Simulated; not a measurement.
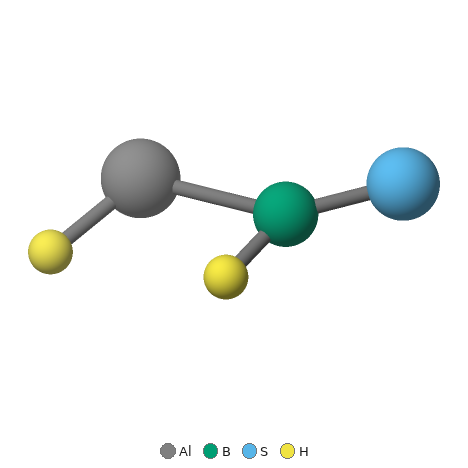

The computed structure is the end point of a PBE0-D4/def2-TZVP optimisation. No frequency run is at hand to confirm it as a minimum. Method: RKS PBE0-D4/def2-TZVPP.

Computed properties:

The species is AlBH₂S.
- HOMO energy (Kohn–Sham orbital): −6.21 eV
- LUMO energy (Kohn–Sham orbital): −2.91 eV
- HOMO–LUMO gap: 3.30 eV

Time and hardware: the PBE0-D4/def2-TZVPP run behind this (5 atoms in its input) took 1.8 s (wall time) on 2 threads of Arm Neoverse V1. The host was shared, so the time is rough. The program was a development build.
